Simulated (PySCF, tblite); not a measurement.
# C6H5ClO: changes of charge

Wanted: changes of charge for C6H5ClO (`Oc1cccc(Cl)c1`).

Programs: tblite 0.8.0 and PySCF 2.14.0, with routines of our own; each step states its level. All values are computed. Atoms count from 0.

### 1 The starting structure

13 atoms, charge 0, multiplicity 1; geometry from: start built from the parent or by distance geometry.

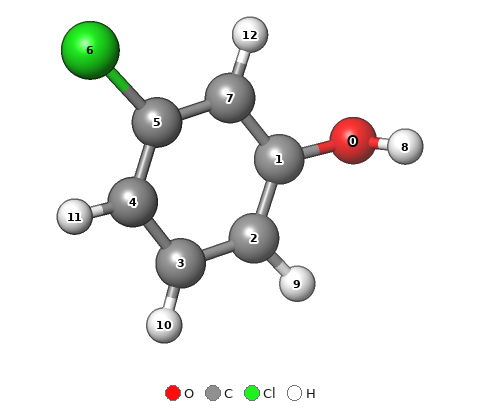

The starting geometry (oxygen red, carbon grey, chlorine green, hydrogen white).

### 2 Optimising the geometry with GFN2-xTB

What the job is given:

```
{"job": {"kind": "relax", "xc": "GFN2-xTB", "basis": "xTB"}, "charge": 0, "multiplicity": 1}
O     -2.167600    -1.175400    -0.386100
C     -0.972100    -0.534200    -0.228300
C     -0.915700     0.828100    -0.275800
C      0.235400     1.566900    -0.138100
C      1.386400     0.827700     0.133900
C      1.351300    -0.542300     0.187300
Cl     2.871900    -1.366400     0.493100
C      0.198900    -1.268000     0.040100
H     -2.812900    -1.267000     0.424400
H     -1.895400     1.343000    -0.467300
H      0.218600     2.620700    -0.187600
H      2.324000     1.327000     0.256800
H      0.168400    -2.359100     0.112100
```

Run with:

```
OMP_NUM_THREADS=1 python redox_run.py task.json out
```

One launch serves the whole session: the jobs run in the order shown.

Log:

```text
step      E/eV     max force
  0    -652.68309    2.675
  1    -652.88592    1.242
  2    -652.92987    0.807
  3    -652.95856    0.405
  4    -652.97580    0.287
  5    -652.98344    0.316
  6    -652.99089    0.286
  7    -652.99603    0.199
  8    -652.99971    0.140
  9    -653.00256    0.146
 10    -653.00591    0.215
 11    -653.00950    0.214
 12    -653.01272    0.204
 13    -653.01623    0.223
 14    -653.02233    0.259
 15    -653.03366    0.590
 16    -653.05108    0.713
 17    -653.05461    1.790
 18    -653.11372    0.465
 19    -653.13745    0.536
 20    -653.15744    0.679
 21    -653.16968    0.561
 22    -653.18979    0.449
 23    -653.19070    0.841
 24    -653.20134    0.393
 25    -653.20637    0.155
 26    -653.20942    0.137
 27    -653.21596    0.112
 28    -653.21741    0.116
 29    -653.22226    0.161
 30    -653.22577    0.158
 31    -653.22855    0.122
 32    -653.23025    0.107
 33    -653.23166    0.096
 34    -653.23299    0.090
 35    -653.23429    0.101
 36    -653.23528    0.076
 37    -653.23598    0.062
 38    -653.23653    0.059
 39    -653.23702    0.063
 40    -653.23744    0.059
 41    -653.23779    0.054
 42    -653.23806    0.044
 43    -653.23823    0.031
 44    -653.23832    0.023
 45    -653.23839    0.022
 46    -653.23846    0.027
 47    -653.23854    0.024
 48    -653.23858    0.016
 49    -653.23860    0.009
```

The steps of the relaxation: (not every step is listed)

| step | energy from step 0 (eV) | largest force (eV/Å) |
| --- | --- | --- |
| 0 | 0.0000 | 2.6746 |
| 1 | -0.2028 | 1.2423 |
| 2 | -0.2468 | 0.8067 |
| 3 | -0.2755 | 0.4049 |
| 4 | -0.2927 | 0.2874 |
| 5 | -0.3003 | 0.3164 |
| 6 | -0.3078 | 0.2860 |
| 7 | -0.3129 | 0.1990 |
| 8 | -0.3166 | 0.1397 |
| 11 | -0.3264 | 0.2144 |
| 14 | -0.3392 | 0.2589 |
| 17 | -0.3715 | 1.7896 |
| 20 | -0.4743 | 0.6787 |
| 23 | -0.5076 | 0.8414 |
| 26 | -0.5263 | 0.1374 |
| 29 | -0.5392 | 0.1612 |
| 32 | -0.5472 | 0.1066 |
| 35 | -0.5512 | 0.1012 |
| 38 | -0.5534 | 0.0589 |
| 41 | -0.5547 | 0.0542 |
| 44 | -0.5552 | 0.0230 |
| 45 | -0.5553 | 0.0222 |
| 46 | -0.5554 | 0.0266 |
| 47 | -0.5554 | 0.0245 |
| 48 | -0.5555 | 0.0158 |
| 49 | -0.5555 | 0.0093 |

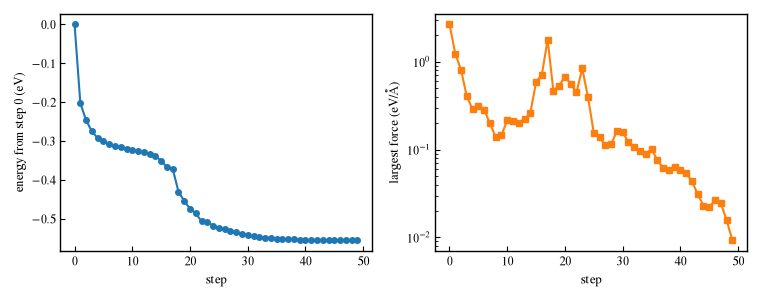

Energy and force, step by step.

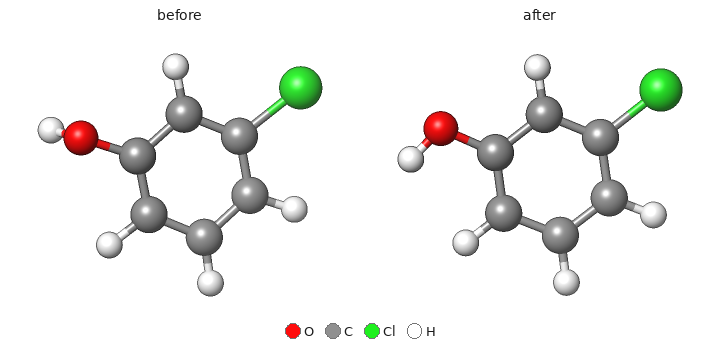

The geometry before (left) and after (right).

Distances of close pairs at the start and the end, largest changes first:

| bond | before (Å) | after (Å) | change (Å) |
| --- | --- | --- | --- |
| O0–H8 | 1.040 | 0.965 | -0.075 |
| C2–H9 | 1.123 | 1.081 | -0.042 |
| C5–Cl6 | 1.756 | 1.727 | -0.029 |
| C1–C2 | 1.364 | 1.391 | +0.026 |
| C3–H10 | 1.055 | 1.079 | +0.024 |
| C7–H12 | 1.094 | 1.077 | -0.017 |
| C1–C7 | 1.408 | 1.392 | -0.016 |
| C4–C5 | 1.371 | 1.386 | +0.015 |

The end geometry stands in the next job.

### 3 Harmonic vibrations with GFN2-xTB

What the job is given:

```
{"job": {"kind": "ir", "xc": "GFN2-xTB", "basis": "xTB"}, "charge": 0, "multiplicity": 1}
O     -2.104254    -1.362526    -0.115524
C     -0.974293    -0.614933    -0.057116
C     -0.993326     0.771962    -0.156059
C      0.189752     1.485269    -0.085962
C      1.399454     0.835830     0.081248
C      1.406501    -0.547512     0.174358
Cl     2.906718    -1.379314     0.375826
C      0.236831    -1.280420     0.108329
H     -2.873354    -0.792008    -0.234880
H     -1.934193     1.288851    -0.287139
H      0.167812     2.561671    -0.160641
H      2.322456     1.389242     0.138879
H      0.241120    -2.355140     0.183223
```

Log:

```text
mode    cm-1     km/mol
  1     173.1      1.63
  2     217.6      0.10
  3     232.6      1.16
  4     384.6      1.18
  5     410.9      4.54
  6     413.3      8.80
  7     432.9    156.58
  8     502.7      0.93
  9     549.9      3.18
 10     646.5      0.66
 11     669.3      1.84
 12     785.0     49.24
 13     867.7      3.60
 14     872.1      0.52
 15     887.6     75.36
 16     918.1      0.05
 17     986.5      5.05
 18    1092.7     15.68
 19    1120.4     11.94
 20    1145.8    132.93
 21    1182.1      3.11
 22    1235.6      0.93
 23    1284.8    160.77
 24    1334.9     25.48
 25    1436.1     17.22
 26    1463.6    139.58
 27    1581.7     53.58
 28    1597.8    148.03
 29    3067.8     29.13
 30    3095.0     31.56
 31    3114.6      8.25
 32    3124.4      4.03
 33    3515.6     25.88
ZPE 241.306  H(298)-E 261.760  G(298)-E 158.907 kJ/mol  S 344.97 J/(mol K)
```

The strongest bands and the atoms that carry them (share of the mass-weighted mode):

| cm⁻¹ | km/mol | atoms |
| --- | --- | --- |
| 433 | 156.6 | H8 87 % |
| 785 | 49.2 | H9 27 %, H11 24 %, H10 17 % |
| 888 | 75.4 | C5 31 %, O0 19 %, C4 14 %, C7 12 % |
| 1146 | 132.9 | H8 59 %, H9 14 % |
| 1285 | 160.8 | C1 26 %, H10 18 %, H9 16 %, O0 12 % |
| 1464 | 139.6 | C1 25 %, C3 16 %, C5 13 % |
| 1582 | 53.6 | C1 30 %, C4 24 %, C3 15 % |
| 1598 | 148.0 | C2 25 %, C7 20 %, C5 19 %, C3 19 % |

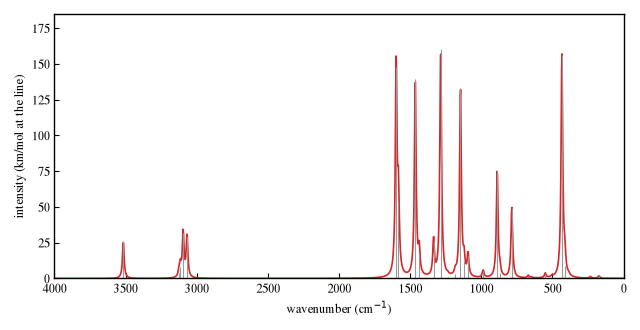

The infrared spectrum from these modes, unscaled. Lines are broadened to a width of 14 cm⁻¹ (Lorentzian).

### 4 Geometry optimisation at PBE0-D3(BJ)/def2-SVP

Settings changed since step 3:

```diff
@@ -1,2 +1,2 @@
-{"job": {"kind": "ir", "xc": "GFN2-xTB", "basis": "xTB"}, "charge": 0, "multiplicity": 1}
+{"job": {"xc": "PBE0", "basis": "def2-SVP", "d3": "d3bj", "grid": 1, "kind": "geom"}, "charge": 0, "multiplicity": 1}
 O     -2.104254    -1.362526    -0.115524
```

Log:

```text
step   0  E = -766.21378309  max force = 0.011435
step   1  E = -766.21478658  max force = 0.001802
step   2  E = -766.21479573  max force = 0.000236
optimisation converged
```

Wall time 18 s (1 thread of Intel Xeon 6975P-C, shared host).

Along the way:

| step | energy from step 0 (eV) | largest force component (eV/Å) |
| --- | --- | --- |
| 0 | 0.0000 | 0.5880 |
| 1 | -0.0273 | 0.0927 |
| 2 | -0.0276 | 0.0121 |

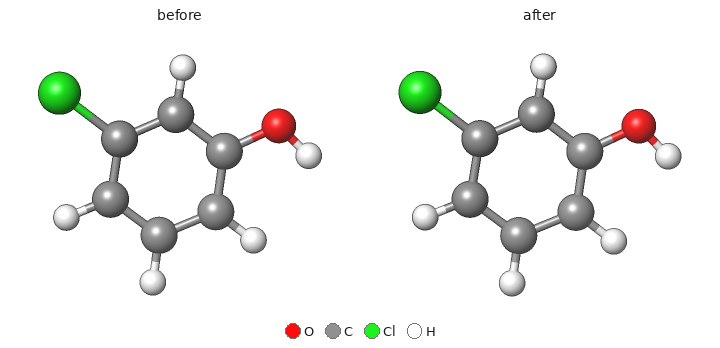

The geometry before (left) and after (right).

Distances of close pairs at the start and the end, largest changes first:

| bond | before (Å) | after (Å) | change (Å) |
| --- | --- | --- | --- |
| C3–H10 | 1.079 | 1.093 | +0.013 |
| C7–H12 | 1.077 | 1.090 | +0.013 |
| C2–H9 | 1.081 | 1.094 | +0.013 |
| C4–H11 | 1.078 | 1.090 | +0.012 |
| C2–C3 | 1.383 | 1.393 | +0.010 |
| C4–C5 | 1.386 | 1.396 | +0.009 |
| C3–C4 | 1.383 | 1.392 | +0.009 |
| O0–C1 | 1.356 | 1.347 | -0.009 |

The end geometry stands in the next job.

| at the end point | value |
| --- | --- |
| point group (found at 0.08 Å tolerance) | Cs |
| rotational constants (GHz, main isotopes) | 3.458, 1.200, 0.891 |
| dipole moment (D) | 2.90 |

### 5 Harmonic vibrations (C6H5ClO): PBE0-D3(BJ)/def2-SVP

What the job is given:

```
{"job": {"xc": "PBE0", "basis": "def2-SVP", "d3": "d3bj", "grid": 2, "kind": "hessian"}, "charge": 0, "multiplicity": 1}
O     -2.106049    -1.357125    -0.163793
C     -0.985241    -0.614074    -0.078002
C     -0.997385     0.782150    -0.165146
C      0.197890     1.491209    -0.071789
C      1.411630     0.834192     0.108593
C      1.403130    -0.558917     0.195594
Cl     2.899176    -1.403306     0.422841
C      0.224688    -1.291396     0.105177
H     -2.864641    -0.777008    -0.287550
H     -1.944492     1.311253    -0.306122
H      0.181430     2.581377    -0.141975
H      2.351781     1.381439     0.181045
H      0.229770    -2.379348     0.174138
```

Log:

```text
coarse grid: 12328 points
cycle   1  E = -766.0475267151  dE =  1.377e+00  |g| = 5.879e-01  |ddm| = 4.692e+00
cycle   2  E = -766.0072361220  dE =  4.029e-02  |g| = 7.606e-01  |ddm| = 1.366e+00
cycle   3  E = -766.1172568894  dE = -1.100e-01  |g| = 9.862e-02  |ddm| = 7.744e-01
cycle   4  E = -766.1193398299  dE = -2.083e-03  |g| = 3.461e-02  |ddm| = 1.518e-01
cycle   5  E = -766.1196089403  dE = -2.691e-04  |g| = 1.354e-02  |ddm| = 5.398e-02
cycle   6  E = -766.1196525506  dE = -4.361e-05  |g| = 4.086e-03  |ddm| = 1.881e-02
cycle   7  E = -766.1196569717  dE = -4.421e-06  |g| = 9.903e-04  |ddm| = 6.008e-03
final grid: 117064 points
cycle   8  E = -766.2147892288  dE = -2.135e-05  |g| = 8.718e-03  |ddm| = 3.677e-02
cycle   9  E = -766.2147704418  dE =  1.879e-05  |g| = 1.295e-02  |ddm| = 2.246e-02
cycle  10  E = -766.2148067899  dE = -3.635e-05  |g| = 9.900e-04  |ddm| = 1.368e-02
cycle  11  E = -766.2148070064  dE = -2.165e-07  |g| = 2.360e-04  |ddm| = 1.332e-03
cycle  12  E = -766.2148070186  dE = -1.214e-08  |g| = 9.290e-05  |ddm| = 4.364e-04
cycle  13  E = -766.2148070208  dE = -2.253e-09  |g| = 3.242e-05  |ddm| = 1.474e-04
cycle  14  E = -766.2148070211  dE = -2.794e-10  |g| = 6.618e-06  |ddm| = 4.767e-05
cycle  15  E = -766.2148070211  dE = -1.296e-11  |g| = 1.471e-06  |ddm| = 9.962e-06
converged SCF energy = -766.2148070211

mode    cm-1
  1     186.1
  2     234.8
  3     253.4
  4     385.0
  5     420.7
  6     449.0
  7     460.7
  8     538.6
  9     604.1
 10     701.0
 11     706.2
 12     781.5
 13     879.5
 14     883.8
 15     928.0
 16     990.2
 17    1013.9
 18    1099.3
 19    1108.6
 20    1170.3
 21    1195.3
 22    1287.4
 23    1346.0
 24    1406.3
 25    1505.7
 26    1535.0
 27    1671.4
 28    1695.4
 29    3194.4
 30    3220.0
 31    3245.2
 32    3247.0
 33    3887.5
ZPE 252.599  H(298)-E 272.313  G(298)-E 170.768 kJ/mol  S 340.58 J/(mol K)
```

Run time: 5.3 min. Hardware: 1 thread of Intel Xeon 6975P-C, shared host; peak memory 2 GiB.

Zero-point energy 252.60 kJ/mol (xTB gave 241.31).

### 6 Single point (C₆H₅ClO): wB97X-D3(BJ)/ma-def2-TZVP

Geometry: PBE0-D3(BJ)/def2-SVP.

Settings changed since step 5:

```diff
@@ -1,2 +1,2 @@
-{"job": {"xc": "PBE0", "basis": "def2-SVP", "d3": "d3bj", "grid": 2, "kind": "hessian"}, "charge": 0, "multiplicity": 1}
+{"job": {"kind": "sp", "xc": "wB97X", "basis": "ma-def2-TZVP", "d3": "d3bj", "grid": 2}, "charge": 0, "multiplicity": 1}
 O     -2.106049    -1.357125    -0.163793
```

Log:

```text
coarse grid: 12328 points
cycle   1  E = -767.2614521423  dE =  1.846e+00  |g| = 6.219e-01  |ddm| = 4.203e+00
cycle   2  E = -767.2831167404  dE = -2.166e-02  |g| = 6.101e-01  |ddm| = 1.687e+00
cycle   3  E = -767.3464101263  dE = -6.329e-02  |g| = 6.808e-02  |ddm| = 7.046e-01
cycle   4  E = -767.3474319315  dE = -1.022e-03  |g| = 2.751e-02  |ddm| = 1.478e-01
cycle   5  E = -767.3476149234  dE = -1.830e-04  |g| = 7.985e-03  |ddm| = 6.164e-02
cycle   6  E = -767.3476318892  dE = -1.697e-05  |g| = 2.190e-03  |ddm| = 2.308e-02
cycle   7  E = -767.3476335486  dE = -1.659e-06  |g| = 8.995e-04  |ddm| = 1.314e-02
final grid: 117064 points
cycle   8  E = -767.3274784306  dE = -5.732e-05  |g| = 5.783e-03  |ddm| = 1.530e-01
cycle   9  E = -767.3274797022  dE = -1.272e-06  |g| = 4.220e-03  |ddm| = 1.454e-02
cycle  10  E = -767.3274821966  dE = -2.494e-06  |g| = 9.744e-04  |ddm| = 5.231e-03
cycle  11  E = -767.3274823471  dE = -1.505e-07  |g| = 1.434e-04  |ddm| = 1.099e-03
cycle  12  E = -767.3274823529  dE = -5.808e-09  |g| = 3.449e-05  |ddm| = 5.898e-04
converged SCF energy = -767.3274823529
```

Run time: 27 s. Hardware: 1 thread of Intel Xeon 6975P-C, shared host; peak memory 1.4 GiB.

Orbitals, density, ELF and potential are computed afterwards from the orbital file.

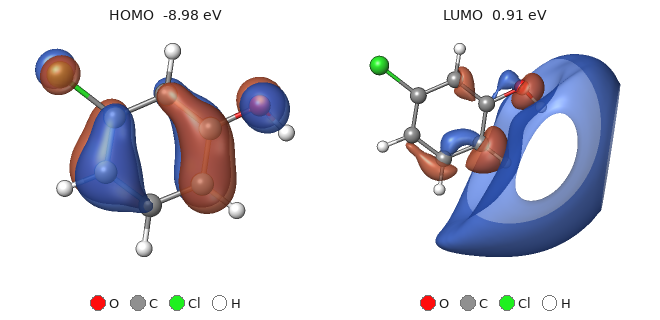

wB97X/ma-def2-TZVP orbitals near the gap, drawn at the value that encloses 70 % of each; the two colours are the two signs. The LUMO is diffuse and is cut off by the edge of the grid.

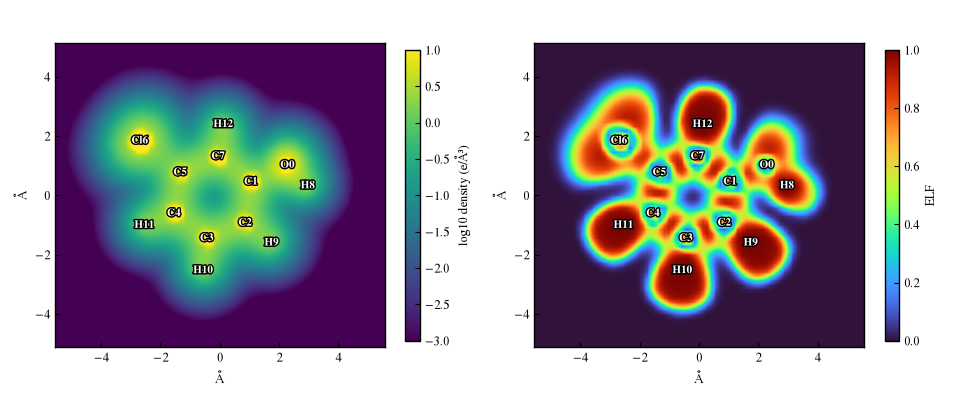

Density (left) and ELF (right) in a plane through or near 13 of the atoms.

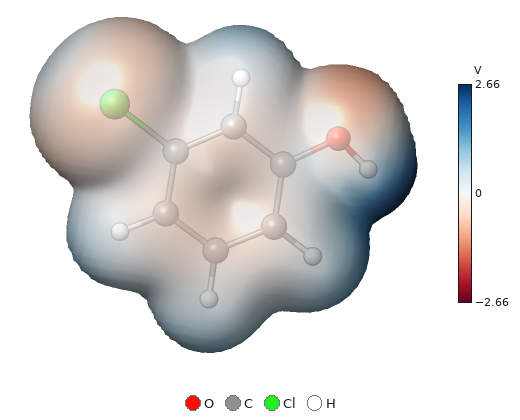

The potential that a unit positive charge feels on the 0.002 e/bohr³ surface, from -0.96 V near O0 to 2.66 V near H8.

### 7 Single point (C₆H₅ClO+ (doublet)): wB97X-D3(BJ)/ma-def2-TZVP

Geometry: PBE0-D3(BJ)/def2-SVP, that of another charge or spin state.

Settings changed since step 6:

```diff
@@ -1,2 +1,2 @@
-{"job": {"kind": "sp", "xc": "wB97X", "basis": "ma-def2-TZVP", "d3": "d3bj", "grid": 2}, "charge": 0, "multiplicity": 1}
+{"job": {"kind": "sp", "xc": "wB97X", "basis": "ma-def2-TZVP", "d3": "d3bj", "grid": 2}, "charge": 1, "multiplicity": 2}
 O     -2.106049    -1.357125    -0.163793
```

Log:

```text
final grid: 117064 points
cycle   1  E = -767.0058576195  dE = -8.104e-10  |g| = 1.364e-05  |ddm| = 4.453e-05
converged SCF energy = -767.0058576195
```

Run time: 2.3 min. Hardware: 1 thread of Intel Xeon 6975P-C, shared host; peak memory 1.7 GiB.

### 8 Relaxing the molecule with GFN2-xTB

This step treats C6H5ClO+ (doublet), labelled `O[C]1C=C(Cl)C=C[CH+]1` (the label fixes atoms and charge, not where charge and spin sit).

What the job is given:

```
{"job": {"kind": "relax", "xc": "GFN2-xTB", "basis": "xTB"}, "charge": 1, "multiplicity": 2}
O     -2.089800    -1.363200    -0.169100
C     -0.996000    -0.605400    -0.101000
C     -0.979900     0.774500    -0.162000
C      0.195400     1.505800    -0.092400
C      1.408400     0.830400     0.119900
C      1.392100    -0.560600     0.186800
Cl     2.899600    -1.397500     0.411800
C      0.236100    -1.282400     0.110200
H     -2.855600    -0.783800    -0.288800
H     -1.953800     1.308600    -0.300800
H      0.174500     2.577400    -0.148800
H      2.343300     1.374700     0.180900
H      0.218600    -2.377000     0.190700
```

Log:

```text
step      E/eV     max force
  0    -639.64706    2.553
  1    -639.77077    0.932
  2    -639.78998    0.309
  3    -639.79678    0.204
  4    -639.80060    0.152
  5    -639.80261    0.112
  6    -639.80380    0.082
  7    -639.80456    0.073
  8    -639.80506    0.051
  9    -639.80534    0.040
 10    -639.80554    0.033
 11    -639.80572    0.040
 12    -639.80588    0.031
 13    -639.80596    0.018
 14    -639.80600    0.017
 15    -639.80603    0.017
 16    -639.80606    0.019
 17    -639.80609    0.016
 18    -639.80610    0.009
```

Step by step:

| step | energy from step 0 (eV) | largest force (eV/Å) |
| --- | --- | --- |
| 0 | 0.0000 | 2.5526 |
| 1 | -0.1237 | 0.9317 |
| 2 | -0.1429 | 0.3094 |
| 3 | -0.1497 | 0.2038 |
| 4 | -0.1535 | 0.1520 |
| 5 | -0.1555 | 0.1124 |
| 6 | -0.1567 | 0.0822 |
| 7 | -0.1575 | 0.0733 |
| 8 | -0.1580 | 0.0505 |
| 9 | -0.1583 | 0.0400 |
| 10 | -0.1585 | 0.0332 |
| 11 | -0.1587 | 0.0402 |
| 12 | -0.1588 | 0.0310 |
| 13 | -0.1589 | 0.0183 |
| 14 | -0.1589 | 0.0165 |
| 15 | -0.1590 | 0.0166 |
| 16 | -0.1590 | 0.0194 |
| 17 | -0.1590 | 0.0161 |
| 18 | -0.1590 | 0.0085 |

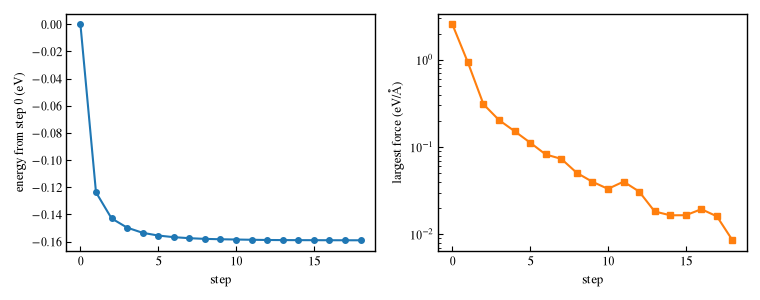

Energy and largest force along the relaxation.

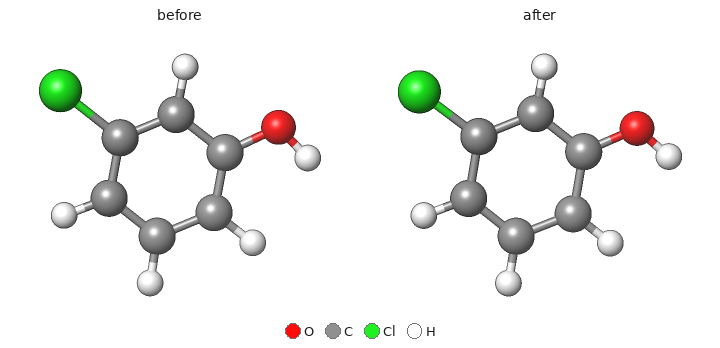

Before and after, at one scale.

Close pairs (by a distance rule), those that changed most:

| bond | before (Å) | after (Å) | change (Å) |
| --- | --- | --- | --- |
| C1–C2 | 1.381 | 1.431 | +0.050 |
| C5–Cl6 | 1.739 | 1.700 | -0.039 |
| C2–H9 | 1.119 | 1.082 | -0.037 |
| C4–C5 | 1.393 | 1.424 | +0.032 |
| O0–C1 | 1.332 | 1.309 | -0.023 |
| C1–C7 | 1.422 | 1.403 | -0.019 |
| C7–H12 | 1.098 | 1.079 | -0.019 |
| C3–C4 | 1.404 | 1.387 | -0.017 |

The end geometry stands in the next job.

### 9 Harmonic vibrations with GFN2-xTB

What the job is given:

```
{"job": {"kind": "ir", "xc": "GFN2-xTB", "basis": "xTB"}, "charge": 1, "multiplicity": 2}
O     -2.081147    -1.336242    -0.162577
C     -0.984218    -0.626384    -0.078478
C     -0.985573     0.801710    -0.168655
C      0.197447     1.506737    -0.076874
C      1.397294     0.834651     0.103920
C      1.405992    -0.586642     0.196483
Cl     2.898944    -1.369900     0.415930
C      0.230118    -1.303293     0.107537
H     -2.895969    -0.822540    -0.294941
H     -1.923205     1.322930    -0.308983
H      0.189844     2.583782    -0.146980
H      2.328491     1.376509     0.176107
H      0.214892    -2.379898     0.175067
```

Log:

```text
mode    cm-1     km/mol
  1     150.1      4.46
  2     178.9      0.43
  3     239.1      0.65
  4     355.6      1.89
  5     377.3      4.59
  6     423.6     17.34
  7     490.9      4.08
  8     493.6     26.77
  9     543.1     85.22
 10     590.6     74.27
 11     664.9      0.18
 12     770.4     55.24
 13     855.6      0.02
 14     872.3     19.01
 15     894.1     11.20
 16     921.0      1.68
 17     963.5     19.81
 18    1038.1     41.51
 19    1089.6    251.64
 20    1111.0     28.59
 21    1158.5     22.28
 22    1210.2     16.26
 23    1283.5     20.10
 24    1336.8    163.48
 25    1404.9     39.67
 26    1432.6    303.62
 27    1449.5     20.90
 28    1505.5    304.02
 29    3075.1      1.81
 30    3094.1      7.16
 31    3107.1     18.76
 32    3112.9     15.59
 33    3393.7    274.83
ZPE 236.787  H(298)-E 257.685  G(298)-E 152.112 kJ/mol  S 354.09 J/(mol K)
```

The strongest bands and the atoms that carry them (share of the mass-weighted mode):

| cm⁻¹ | km/mol | atoms |
| --- | --- | --- |
| 543 | 85.2 | H8 68 % |
| 591 | 74.3 | C1 29 %, H8 18 %, H9 16 %, H11 10 % |
| 770 | 55.2 | H11 19 %, H10 15 %, C4 14 %, C1 14 % |
| 1090 | 251.6 | H8 68 % |
| 1337 | 163.5 | C1 32 %, C4 19 %, C3 17 % |
| 1433 | 303.6 | C1 44 %, C3 13 % |
| 1506 | 304.0 | C7 25 %, C2 22 %, C5 18 %, C1 12 % |
| 3394 | 274.8 | H8 94 % |

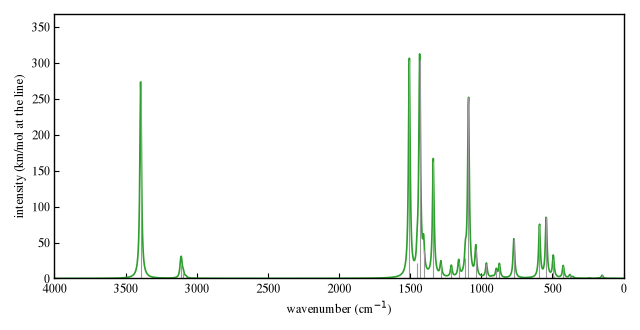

The infrared spectrum from these modes, unscaled. Lines are broadened to a width of 14 cm⁻¹ (Lorentzian).

(Continued in part 2 of 2.)
